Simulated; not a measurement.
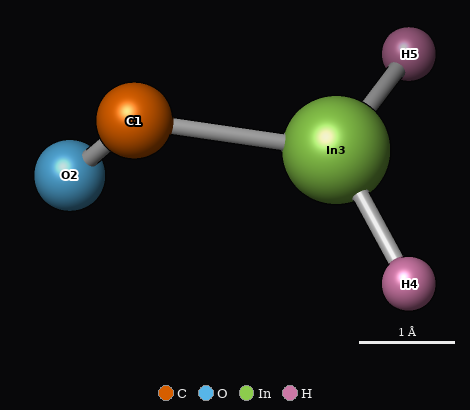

Figure 1. The input geometry (ball-and-stick view, seen at a tilt; atoms are numbered from 1 in the order of the input). Sticks mark near contacts.

**CH2InO: geometry relaxation**

System: CH2InO, multiplicity 2.
Method: B3LYP/def2-SVP, UKS, core potentials def2-SVP.

Figures and captions count atoms from 1; the log counts them from 0 in places.

**The input**
```yaml
crystal:
  periodic: [false, false, false]
  atoms:
    - symbol: C
      position_ang: [0.607000, -0.087100, -0.096200]
    - symbol: O
      position_ang: [1.705800, -0.590300, -0.051600]
    - symbol: In
      position_ang: [-0.847800, -1.304800, 1.038800]
    - symbol: H
      position_ang: [-1.599800, -2.644700, 0.254600]
    - symbol: H
      position_ang: [-0.978900, -1.069400, 2.742600]
basis:
  gaussian:
    orbitals: def2-SVP
magnetization:
  spin_polarized: true
  initial_magnetization: 1
hamiltonian:
  xc: {name: B3LYP}
relax: {}
```

Machine: 1 thread of Arm Neoverse V2, 24 GiB of memory available, shared host.

Launched with:
```bash
dft run molecule.yaml --threads 1 --pin off --max-ram 3480MiB --events-out events.jsonl --progress --plain --runs-dir runs
```

**Log**
```
The last accepted step is kept in runs//last_step.txt (removed where the run ends without a failure and the disk answers)
Functional definition: B3LYP
  name "B3LYP"
  parameter a0 = 0.2
  parameter ax = 0.72
  parameter ac = 0.81
  exchange = (1 - a0 - ax)*slater_x + ax*b88_x + a0*exact_x
  correlation = (1 - ac)*vwn_rpa_c + ac*lyp_c
774 factors; integrals over basis functions are off by at most 3.7e-4 eV
mean field evaluation 1: about -8284.3238 eV, gradient 2.5e1 eV
mean field evaluation 2: about -8268.2643 eV, gradient 6.4e1 eV
mean field evaluation 4: about -8287.0568 eV, gradient 4.3e0 eV
mean field evaluation 8: about -8287.1782 eV, gradient 1.1e-1 eV
mean field evaluation 16: about -8287.1783 eV, gradient 1.6e-4 eV
mean field -8287.17831134 eV, -304.5481856905 hartree, gradient 1.5e-5 eV, S^2 0.753975; 2 other end points of the search recorded, 0 dependent functions left out
the calculation of the forces begins
reference -8287.17854526 eV, -304.5481942870 hartree; 19, 18 occupied and 45, 46 virtual orbitals, 774 factors
relax step   1: F+E_penalty+E_count = -8287.17831134 eV  Δ(F+E_penalty+E_count) = +0.000e0 eV  max|allowed force component| = 2.787e0 eV/Å  Δτ_max = 0.0000 Å  (43 SCF iters, accepted)
these checks for a lower state are left out or cut short: starts, cluster_reference, orbital_swaps, neighbouring_geometries, increment
774 factors; integrals over basis functions are off by at most 3.9e-4 eV
mean field evaluation 32: about -8287.3483 eV, gradient 7.0e-6 eV
mean field -8287.34828571 eV, -304.5544321335 hartree, gradient 7.3e-6 eV, S^2 0.754921; 0 other end points of the search recorded, 0 dependent functions left out
the calculation of the forces begins
reference -8287.34852149 eV, -304.5544407982 hartree; 19, 18 occupied and 45, 46 virtual orbitals, 774 factors
relax step   2: F+E_penalty+E_count = -8287.34828571 eV  Δ(F+E_penalty+E_count) = -1.700e-1 eV  max|allowed force component| = 2.034e0 eV/Å  Δτ_max = 0.1422 Å  (40 SCF iters, accepted)
these checks for a lower state are left out or cut short: starts, cluster_reference, orbital_swaps, neighbouring_geometries, increment
774 factors; integrals over basis functions are off by at most 4.1e-4 eV
mean field -8287.55979432 eV, -304.5622049315 hartree, gradient 1.4e-5 eV, S^2 0.755200; 0 other end points of the search recorded, 0 dependent functions left out
the calculation of the forces begins
reference -8287.56002965 eV, -304.5622135795 hartree; 19, 18 occupied and 45, 46 virtual orbitals, 774 factors
relax step   3: F+E_penalty+E_count = -8287.55979432 eV  Δ(F+E_penalty+E_count) = -2.115e-1 eV  max|allowed force component| = 8.257e-1 eV/Å  Δτ_max = 0.1956 Å  (36 SCF iters, accepted)
these checks for a lower state are left out or cut short: starts, cluster_reference, orbital_swaps, neighbouring_geometries, increment
774 factors; integrals over basis functions are off by at most 4.1e-4 eV
mean field -8287.60774058 eV, -304.5639669240 hartree, gradient 2.5e-5 eV, S^2 0.754785; 0 other end points of the search recorded, 0 dependent functions left out
the calculation of the forces begins
reference -8287.60797465 eV, -304.5639755260 hartree; 19, 18 occupied and 45, 46 virtual orbitals, 774 factors
relax step   4: F+E_penalty+E_count = -8287.60774058 eV  Δ(F+E_penalty+E_count) = -4.795e-2 eV  max|allowed force component| = 3.861e0 eV/Å  Δτ_max = 0.1957 Å  (37 SCF iters, accepted)
these checks for a lower state are left out or cut short: starts, cluster_reference, orbital_swaps, neighbouring_geometries, increment
774 factors; integrals over basis functions are off by at most 3.9e-4 eV
mean field -8287.77239204 eV, -304.5700177537 hartree, gradient 2.7e-5 eV, S^2 0.753205; 0 other end points of the search recorded, 0 dependent functions left out
the calculation of the forces begins
reference -8287.77262686 eV, -304.5700263831 hartree; 19, 18 occupied and 45, 46 virtual orbitals, 774 factors
relax step   5: F+E_penalty+E_count = -8287.77239204 eV  Δ(F+E_penalty+E_count) = -1.647e-1 eV  max|allowed force component| = 2.284e0 eV/Å  Δτ_max = 0.1403 Å  (36 SCF iters, accepted)
these checks for a lower state are left out or cut short: starts, cluster_reference, orbital_swaps, neighbouring_geometries, increment
774 factors; integrals over basis functions are off by at most 3.6e-4 eV
mean field evaluation 64: about -8287.8306 eV, gradient 2.8e-5 eV
mean field -8287.83057220 eV, -304.5721558349 hartree, gradient 2.8e-5 eV, S^2 0.752532; 0 other end points of the search recorded, 0 dependent functions left out
the calculation of the forces begins
reference -8287.83080691 eV, -304.5721644604 hartree; 19, 18 occupied and 45, 46 virtual orbitals, 774 factors
relax step   6: F+E_penalty+E_count = -8287.83057220 eV  Δ(F+E_penalty+E_count) = -5.818e-2 eV  max|allowed force component| = 4.038e-1 eV/Å  Δτ_max = 0.0752 Å  (32 SCF iters, accepted)
these checks for a lower state are left out or cut short: starts, cluster_reference, orbital_swaps, neighbouring_geometries, increment
774 factors; integrals over basis functions are off by at most 3.5e-4 eV
mean field -8287.84445809 eV, -304.5726661320 hartree, gradient 8.7e-6 eV, S^2 0.752138; 0 other end points of the search recorded, 0 dependent functions left out
the calculation of the forces begins
reference -8287.84469169 eV, -304.5726747168 hartree; 19, 18 occupied and 45, 46 virtual orbitals, 774 factors
relax step   7: F+E_penalty+E_count = -8287.84445809 eV  Δ(F+E_penalty+E_count) = -1.389e-2 eV  max|allowed force component| = 1.224e-1 eV/Å  Δτ_max = 0.0826 Å  (34 SCF iters, accepted)
these checks for a lower state are left out or cut short: starts, cluster_reference, orbital_swaps, neighbouring_geometries, increment
774 factors; integrals over basis functions are off by at most 3.5e-4 eV
mean field -8287.84691083 eV, -304.5727562684 hartree, gradient 2.2e-5 eV, S^2 0.752065; 0 other end points of the search recorded, 0 dependent functions left out
the calculation of the forces begins
reference -8287.84714412 eV, -304.5727648420 hartree; 19, 18 occupied and 45, 46 virtual orbitals, 774 factors
relax step   8: F+E_penalty+E_count = -8287.84691083 eV  Δ(F+E_penalty+E_count) = -2.453e-3 eV  max|allowed force component| = 5.677e-2 eV/Å  Δτ_max = 0.0273 Å  (33 SCF iters, accepted)
these checks for a lower state are left out or cut short: starts, cluster_reference, orbital_swaps, neighbouring_geometries, increment
774 factors; integrals over basis functions are off by at most 3.5e-4 eV
mean field -8287.84821898 eV, -304.5728043423 hartree, gradient 2.7e-5 eV, S^2 0.751982; 0 other end points of the search recorded, 0 dependent functions left out
the calculation of the forces begins
reference -8287.84845167 eV, -304.5728128935 hartree; 19, 18 occupied and 45, 46 virtual orbitals, 774 factors
relax step   9: F+E_penalty+E_count = -8287.84821898 eV  Δ(F+E_penalty+E_count) = -1.308e-3 eV  max|allowed force component| = 1.139e-1 eV/Å  Δτ_max = 0.0259 Å  (32 SCF iters, accepted)
these checks for a lower state are left out or cut short: starts, cluster_reference, orbital_swaps, neighbouring_geometries, increment
774 factors; integrals over basis functions are off by at most 3.5e-4 eV
mean field -8287.84835758 eV, -304.5728094358 hartree, gradient 1.4e-5 eV, S^2 0.751964; 0 other end points of the search recorded, 0 dependent functions left out
the calculation of the forces begins
reference -8287.84859013 eV, -304.5728179817 hartree; 19, 18 occupied and 45, 46 virtual orbitals, 774 factors
relax step  10: F+E_penalty+E_count = -8287.84835758 eV  Δ(F+E_penalty+E_count) = -1.386e-4 eV  max|allowed force component| = 1.874e-2 eV/Å  Δτ_max = 0.0051 Å  (28 SCF iters, accepted)
these checks for a lower state are left out or cut short: starts, cluster_reference, orbital_swaps, neighbouring_geometries, increment
774 factors; integrals over basis functions are off by at most 3.5e-4 eV
mean field -8287.84836506 eV, -304.5728097104 hartree, gradient 2.5e-5 eV, S^2 0.751964; 0 other end points of the search recorded, 0 dependent functions left out
the calculation of the forces begins
reference -8287.84859761 eV, -304.5728182567 hartree; 19, 18 occupied and 45, 46 virtual orbitals, 774 factors
relax step  11: F+E_penalty+E_count = -8287.84836506 eV  Δ(F+E_penalty+E_count) = -7.472e-6 eV  max|allowed force component| = 2.127e-3 eV/Å  Δτ_max = 0.0014 Å  (24 SCF iters, accepted)
774 factors; integrals over basis functions are off by at most 3.5e-4 eV
mean field evaluation 96: about -8287.8265 eV, gradient 7.6e-2 eV
```

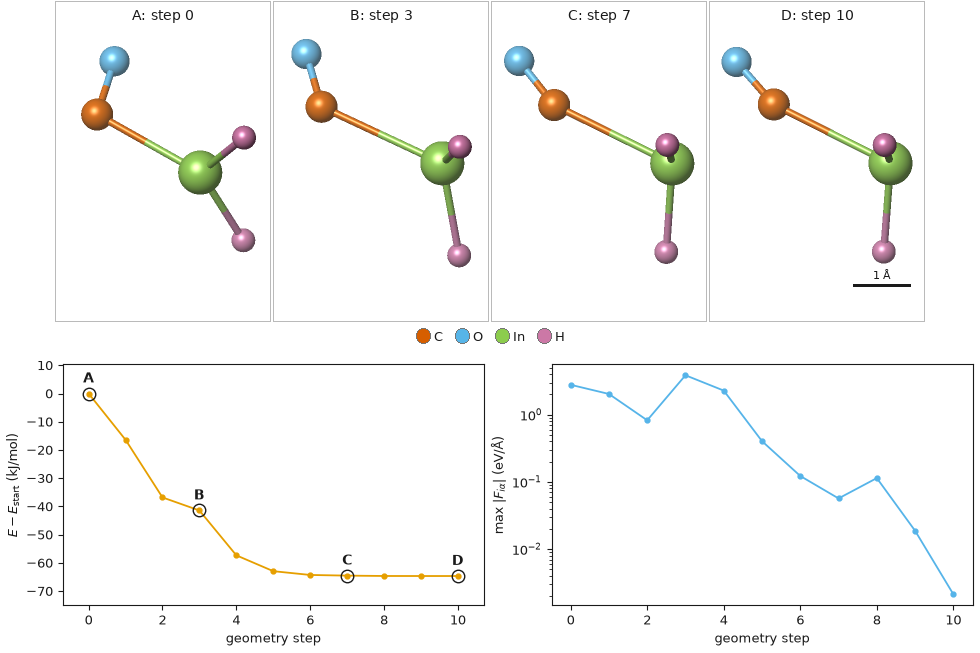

Figure 2. Frames of the relaxation (ball-and-stick view, seen at a tilt) above the curves, on which the letters mark them (the first geometry is step 0 here and step 1 in the log).

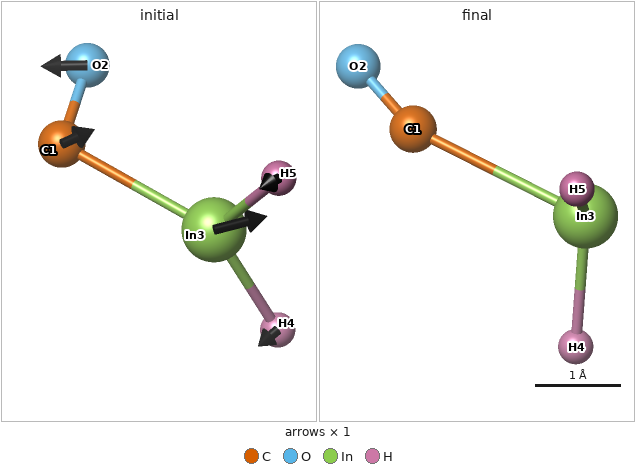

Figure 3. Before (left) and after (right) the relaxation, at one scale (ball-and-stick view, seen at a tilt). The black arrows give the displacements, at true length. The largest move after the best rigid fit is that of In3, 0.67 Å. By element the largest moves are In 0.67 Å, O 0.56 Å, C 0.45 Å, H 0.32 Å. Distances before and after: C1–In3 2.211 → 2.420 Å, C1–O2 1.209 → 1.138 Å, In3–H4 1.725 → 1.748 Å, In3–H5 1.725 → 1.748 Å. Among the angles that change: O2–C1–In3 110.5° → 157.1°, C1–In3–H4 118.8° → 100.4°, C1–In3–H5 118.8° → 100.5°. Over 10 geometry steps the energy falls by 64.7 kJ/mol. The largest force component goes from 2.8 to 0.0021 eV/Å. (Atoms are counted from 1 in the order of the input.)

```
mean field -8287.84836506 eV, -304.5728097104 hartree, gradient 2.5e-5 eV, S^2 0.751964; 1 other end points of the search recorded, 0 dependent functions left out
the calculation of the forces begins
reference -8287.84859761 eV, -304.5728182567 hartree; 19, 18 occupied and 45, 46 virtual orbitals, 774 factors
Total energy: -8287.84859761 eV, -304.5728182567 hartree
Atom 0 at     0.765318    -0.452500     0.096416 Å, force    -0.001837    -0.001018     0.001295 eV/Å
Atom 1 at     1.745215    -0.108232    -0.369261 Å, force     0.002127     0.001018    -0.000622 eV/Å
Atom 2 at    -0.717011    -1.878671     1.370602 Å, force    -0.001617     0.001038    -0.001606 eV/Å
Atom 3 at    -1.775069    -2.446974     0.100407 Å, force     0.000550    -0.000368     0.001609 eV/Å
Atom 4 at    -1.132153    -0.809924     2.690035 Å, force     0.000777    -0.000670    -0.000676 eV/Å
Dipole moment:     0.123688     0.025742    -0.046674 e Å
```

**Trajectory as extended XYZ (Å, eV, eV/Å), 11 frames, from step=1 to step=11**
```
5
Properties=species:S:1:pos:R:3:forces:R:3 step=1 energy=-8287.17831
C     0.6070   -0.0871   -0.0962    2.7866  -0.6491  -0.2839
O     1.7058   -0.5903   -0.0516   -2.0913   1.1506  -0.2072
In   -0.8478   -1.3048    1.0388   -0.5102  -0.4851   0.4336
H    -1.5998   -2.6447    0.2546   -0.1430  -0.1365  -0.1740
H    -0.9789   -1.0694    2.7426   -0.0420   0.1201   0.2315
5
Properties=species:S:1:pos:R:3:forces:R:3 step=2 energy=-8287.34829
C     0.6626   -0.1027   -0.0999    2.0339  -0.7309  -0.0452
O     1.7861   -0.5014   -0.1281   -1.7311   0.8988  -0.1367
In   -0.8523   -1.3916    1.0948   -0.0996  -0.3477   0.2453
H    -1.6785   -2.6711    0.2146   -0.0806   0.1432   0.0526
H    -1.0315   -1.0295    2.8069   -0.1225   0.0367  -0.1160
5
Properties=species:S:1:pos:R:3:forces:R:3 step=3 energy=-8287.55979
C     0.7458   -0.1447   -0.0943   -0.6402  -0.1298   0.2422
O     1.8638   -0.3590   -0.2374    0.8257   0.2036  -0.3351
In   -0.7587   -1.5338    1.1614   -0.3235  -0.4867   0.3892
H    -1.8069   -2.6525    0.2295    0.1327   0.3680   0.1071
H    -1.1578   -1.0063    2.8290    0.0054   0.0449  -0.4034
5
Properties=species:S:1:pos:R:3:forces:R:3 step=4 energy=-8287.60774
C     0.7581   -0.2157   -0.0523    3.8339  -0.3879  -0.7107
O     1.9132   -0.2446   -0.3222   -3.8611   0.2859   0.7822
In   -0.7005   -1.6979    1.2508   -0.5594  -0.0781   0.1893
H    -1.8706   -2.6020    0.1907    0.3949   0.3480   0.2770
H    -1.2138   -0.9361    2.8213    0.1916  -0.1679  -0.5377
5
Properties=species:S:1:pos:R:3:forces:R:3 step=5 energy=-8287.77239
C     0.7646   -0.3343    0.0223    2.2324   0.2098  -0.6965
O     1.8488   -0.1594   -0.3611   -2.2840  -0.2849   0.7560
In   -0.6943   -1.8170    1.3247   -0.3895   0.0719   0.0529
H    -1.8445   -2.5255    0.1363    0.2997   0.2026   0.2608
H    -1.1883   -0.8601    2.7660    0.1415  -0.1995  -0.3731
5
Properties=species:S:1:pos:R:3:forces:R:3 step=6 energy=-8287.83057
C     0.7817   -0.3871    0.0414    0.3738   0.0257  -0.0830
O     1.8131   -0.1215   -0.3704   -0.4038  -0.0597   0.1229
In   -0.6748   -1.8661    1.3526   -0.1746   0.0345   0.0081
H    -1.8313   -2.4590    0.1689    0.0959  -0.0181  -0.0441
H    -1.2024   -0.8626    2.6957    0.1087   0.0175  -0.0039
5
Properties=species:S:1:pos:R:3:forces:R:3 step=7 energy=-8287.84446
C     0.7551   -0.4066    0.0849   -0.0174  -0.1224   0.0472
O     1.7637   -0.1375   -0.3676    0.0343   0.0827  -0.0433
In   -0.7140   -1.8755    1.3679   -0.0117   0.0487  -0.0147
H    -1.7795   -2.4579    0.1046    0.0039   0.0102   0.0185
H    -1.1391   -0.8187    2.6984   -0.0091  -0.0192  -0.0077
5
Properties=species:S:1:pos:R:3:forces:R:3 step=8 energy=-8287.84691
C     0.7591   -0.4320    0.0758    0.0514  -0.0346   0.0336
O     1.7623   -0.1177   -0.3615   -0.0568   0.0111  -0.0046
In   -0.7197   -1.8747    1.3699    0.0107   0.0183  -0.0313
H    -1.7797   -2.4557    0.1036    0.0001   0.0089   0.0204
H    -1.1357   -0.8162    2.7004   -0.0055  -0.0037  -0.0181
5
Properties=species:S:1:pos:R:3:forces:R:3 step=9 energy=-8287.84822
C     0.7673   -0.4495    0.0930    0.1017   0.0313  -0.0412
O     1.7496   -0.1078   -0.3719   -0.1139  -0.0403   0.0534
In   -0.7183   -1.8792    1.3727    0.0099   0.0033  -0.0147
H    -1.7762   -2.4473    0.1017    0.0012   0.0007   0.0016
H    -1.1362   -0.8126    2.6927    0.0011   0.0049   0.0009
5
Properties=species:S:1:pos:R:3:forces:R:3 step=10 energy=-8287.84836
C     0.7650   -0.4528    0.0961    0.0187   0.0057  -0.0060
O     1.7451   -0.1084   -0.3697   -0.0178  -0.0057   0.0079
In   -0.7169   -1.8791    1.3715   -0.0012   0.0017  -0.0044
H    -1.7742   -2.4460    0.1000   -0.0004  -0.0017   0.0018
H    -1.1327   -0.8100    2.6903    0.0006   0.0001   0.0006
5
Properties=species:S:1:pos:R:3:forces:R:3 step=11 energy=-8287.84836
C     0.7653   -0.4525    0.0964   -0.0018  -0.0010   0.0013
O     1.7452   -0.1082   -0.3693    0.0021   0.0010  -0.0006
In   -0.7170   -1.8787    1.3706   -0.0016   0.0010  -0.0016
H    -1.7751   -2.4470    0.1004    0.0006  -0.0004   0.0016
H    -1.1322   -0.8099    2.6900    0.0008  -0.0007  -0.0007
```

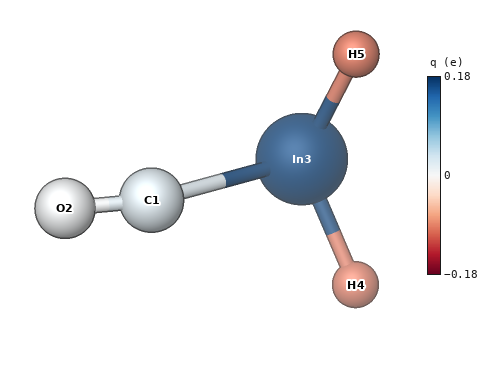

Figure 4. Mulliken charges, as the colour of each atom (ball-and-stick view, seen at a tilt; atoms are numbered from 1 in the order of the input). By element: C +0.02, O 0.00, In +0.17 and H −0.10 e.

**Key numbers**

- outcome: converged
- total energy: −304.572818 hartree
- basis functions: 64
- largest force: 0.003 eV/Å
- ⟨S²⟩: 0.752
- SCF solution under orbital rotations: stable
- dipole moment: 0.65 D
- wall time: 33 s
- peak memory: 0.16 GiB
